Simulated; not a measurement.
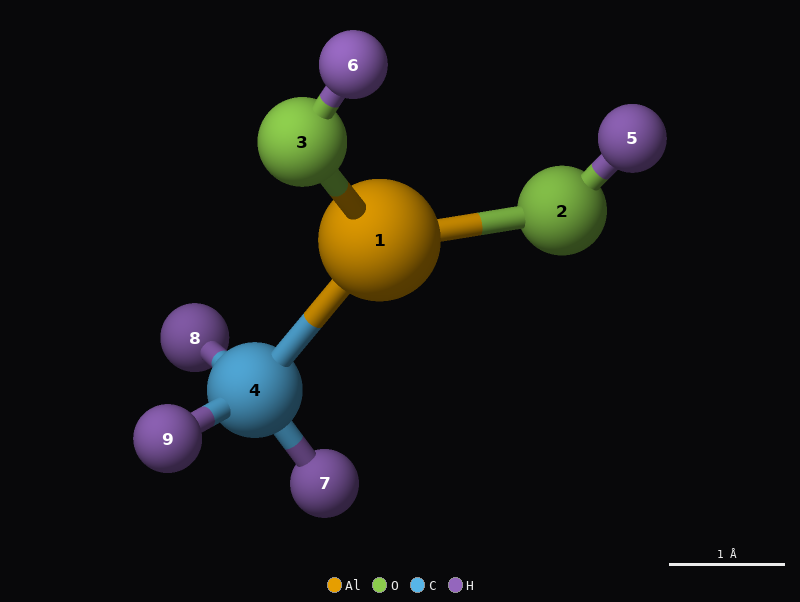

The view is orthographic, and the bar gives the scale. Computed geometry: PBE0-D4/def2-TZVP optimisation.

Give an XYZ file in the frame of the picture: x to the right, y up, z towards the viewer, origin at the mean of the atomic positions.

```xyz
9
CH5AlO2
Al   0.24   0.28   0.20
O    1.83   0.53  -0.33
O   -0.44   1.13   1.51
C   -0.85  -1.03  -0.71
H    2.44   1.16   0.05
H    0.01   1.81   2.01
H   -0.24  -1.85  -1.12
H   -1.37  -0.58  -1.56
H   -1.61  -1.46  -0.05
```

Timing: the PBE0-D4/def2-TZVP relaxation behind this (9 atoms in its input) needed 9 s of wall time on 8 threads of Intel Xeon at 2.6 GHz. The host was shared, so the time is rough. The program was a development build.
